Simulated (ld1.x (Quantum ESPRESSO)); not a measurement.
**Zn: generating and testing an RRKJ potential**

Do these settings give a usable potential? It is generated, then checked for transferability, scattering, ghosts and hardness.

Program: ld1.x (Quantum ESPRESSO) 7.5. Reference atom: LDA (PW92), scalar-relativistic, spherical and spin-unpolarised. All values are calculated.

## Step 1: The atom and the settings

Typed settings, in words:

```
element                 : zinc (Zn, Z = 30)
type                    : norm-conserving RRKJ (Kleinman–Bylander form)
frozen core             : [Ar]
valence charge          : 12
reference configuration : 3d10 4s2 4p0
partial waves           : 4s (bound): rc 1.85 bohr; 4p (bound, empty): rc 2.90 bohr; 3d (bound): rc 0.75 bohr
local potential         : all-electron potential smoothed inside 2.25 bohr (lloc = -1)
core correction         : a·sin(br)/r model core inside 0.70 bohr
```

An earlier all-electron run gives the scale for the radii.

All-electron outer shells of the reference configuration (LDA (PW92), scalar-relativistic, ld1.x):

| shell | level (eV) | outermost node (bohr) | outermost maximum (bohr) |
| --- | --- | --- | --- |
| 3s | -128.63 | 0.28 | 0.59 |
| 3p | -83.26 | 0.25 | 0.59 |
| 3d | -10.42 | – | 0.56 |
| 4s | -6.22 | 0.85 | 2.09 |
| 4p | -1.23 | 0.92 | 3.04 |

## Step 2: The generation run

Zn.in reads:

```
 &input
   title='Zn', zed=30., rel=1, dft='PW', iswitch=3,
   config='[Ar] 3d10 4s2 4p0',
   nld=3, rlderiv=3.15, eminld=-3.0, emaxld=5.0, deld=0.02
 /
 &inputp
   pseudotype=2, tm=.false., rho0=0.005, lloc=-1, rcloc=2.25,
   nlcc=.true., rcore=0.70,
   file_pseudopw='Zn.UPF', file_wfcaegen='ae.wfc', file_wfcncgen='nc.wfc', file_beta='beta', file_chi='chi'
 /
3
4S  1  0   2.00   0.00  1.85  1.85  0.0
4P  2  1   0.00   0.00  2.90  2.90  0.0
3D  3  2  10.00   0.00  0.75  0.75  0.0
 &test
   configts(1)='3d10 4s2 4p0'
 /
```

Launch:

```console
$ ld1.x < Zn.in > Zn.out
```

Output in Zn.out (without the banner and most projector matrices):

```text
     Program LD1 v.7.5
     --------------------------- All-electron run ----------------------------

     Zn
     scalar relativistic calculation

     atomic number is 30.00
     dft =PW   lsd =0 sic =0 latt =0  beta=0.20 tr2=1.0E-14
     Exchange-correlation= PW
                           (   1   4   0   0   0   0   0)
     mesh =1201 r(mesh) =  99.36527 a.u. xmin = -7.00 dx = 0.01250
     1 Ry =  13.60569312 eV, c = 137.03599908

     n l     nl                  e(Ry)          e(Ha)          e(eV)
     1 0     1S 1( 2.00)      -698.7668      -349.3834     -9507.2061
     2 0     2S 1( 2.00)       -84.9771       -42.4885     -1156.1722
     2 1     2P 1( 6.00)       -73.7524       -36.8762     -1003.4524
     3 0     3S 1( 2.00)        -9.4539        -4.7270      -128.6270
     3 1     3P 1( 6.00)        -6.1197        -3.0599       -83.2634
     3 2     3D 1(10.00)        -0.7662        -0.3831       -10.4246
     4 0     4S 1( 2.00)        -0.4571        -0.2286        -6.2195
     4 1     4P 1( 0.00)        -0.0904        -0.0452        -1.2296

     final scf error:  5.8E-15 reached in  34 iterations

     Etot =   -3586.640087 Ry,   -1793.320044 Ha,  -48798.724372 eV

     Ekin =    3642.273398 Ry,    1821.136699 Ha,   49555.654122 eV
     Encl =   -8648.411760 Ry,   -4324.205880 Ha, -117667.636403 eV
     Eh   =    1557.030336 Ry,     778.515168 Ha,   21184.476938 eV
     Exc  =    -137.532062 Ry,     -68.766031 Ha,   -1871.219029 eV

     normalization and overlap integrals

     s(1S/1S) =  1.000000  <r> =   0.0504  <r2> =    0.0034  r(max) =   0.0329
     s(2S/2S) =  1.000000  <r> =   0.2266  <r2> =    0.0606  r(max) =   0.1894
     s(2P/2P) =  1.000000  <r> =   0.1985  <r2> =    0.0483  r(max) =   0.1513
     s(3S/3S) =  1.000000  <r> =   0.6823  <r2> =    0.5385  r(max) =   0.5908
     s(3P/3P) =  1.000000  <r> =   0.7141  <r2> =    0.6034  r(max) =   0.5908
     s(3D/3D) =  1.000000  <r> =   0.9119  <r2> =    1.1331  r(max) =   0.5620
     s(4S/4S) =  1.000000  <r> =   2.6304  <r2> =    8.1232  r(max) =   2.0882
     s(4P/4P) =  1.000000  <r> =   4.1512  <r2> =   21.1518  r(max) =   3.0383

     ------------------------ End of All-electron run ------------------------

     --------------------- Generating NC pseudopotential ---------------------

      Generating local potential from pseudized AE potential:
      Matching radius rcloc =   2.2500

      Local pseudo, rcloc= 2.223 Estimated cut-off energy=     4.95 Ry

      Computing core charge for nlcc:

       r > 0.70 : true rho core
       r < 0.70 : rho core = a sin(br)/r    a=  23.91  b=   3.34

      Integrated core pseudo-charge :   8.67

      Wfc   4S  rcut= 1.866  Estimated cut-off energy=       12.36 Ry
      Using 4 Bessel functions for this wfc, rho(0) = 0.005
      This function has    0 nodes for 0 < r <    1.866

      Wfc   4P  rcut= 2.926  Estimated cut-off energy=       20.24 Ry
      This function has    0 nodes for 0 < r <    2.926

      Wfc   3D  rcut= 0.759  Estimated cut-off energy=      402.31 Ry
      This function has    0 nodes for 0 < r <    0.759

     ------------------- End of pseudopotential generation -------------------

     [... the all-electron block is printed once more ...]


     Computing logarithmic derivative in   3.13482
     Computing logarithmic derivative in   3.13482
     Computing the partial wave expansion
     R is outside the sphere for l=    0 j= 0.00
     R is outside the sphere for l=    1 j= 0.00
     R is outside the sphere for l=    2 j= 0.00

     ---------------------- Testing the pseudopotential ----------------------

     Zn
     scalar relativistic calculation

     atomic number is 30.00   valence charge is 12.00
     dft =PW   lsd =0 sic =0 latt =0  beta=0.20 tr2=1.0E-14
     mesh =1201 r(mesh) =  99.36527 xmin = -7.00 dx = 0.01250

     n l     nl             e AE (Ry)        e PS (Ry)    De AE-PS (Ry)
     3 2     3D   1(10.00)       -0.76619       -0.76619        0.00000
     1 0     4S   1( 2.00)       -0.45713       -0.45713        0.00000
     2 1     4P   1( 0.00)       -0.09037       -0.09037        0.00000

     eps = 5.5E-15  iter =  4

     Etot =   -3586.640087 Ry,   -1793.320044 Ha,  -48798.724372 eV
     Etotps =  -145.035115 Ry,     -72.517557 Ha,   -1973.303266 eV

     Ekin =     202.445130 Ry,     101.222565 Ha,    2754.406318 eV
     Encl =    -254.526916 Ry,    -127.263458 Ha,   -3463.015117 eV
     Ehrt =     121.977175 Ry,      60.988588 Ha,    1659.584016 eV
     Ecxc =     -43.328433 Ry,     -21.664216 Ha,    -589.513358 eV
     (Ecc =     -17.400662 Ry,      -8.700331 Ha,    -236.748070 eV)
     Epseu=    -171.602072 Ry,     -85.801036 Ha,   -2334.765125 eV

     ---------------------- End of pseudopotential test ----------------------
```

Wall time 1.7 s (1 thread of Neoverse-V1, shared host). (Generation and the later configuration tests together.)

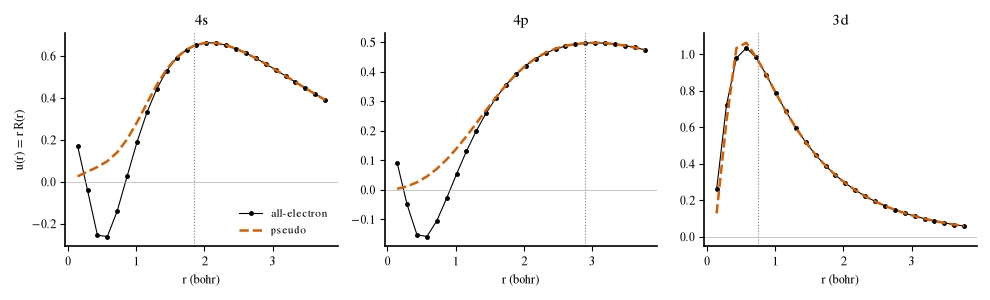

Bound waves of the atom and their pseudo partners (4s, 4p, 3d), with the matching radii dotted. The curves join 26 sampled radii, too few to resolve the innermost nodes.

[end of part 1 of 2]
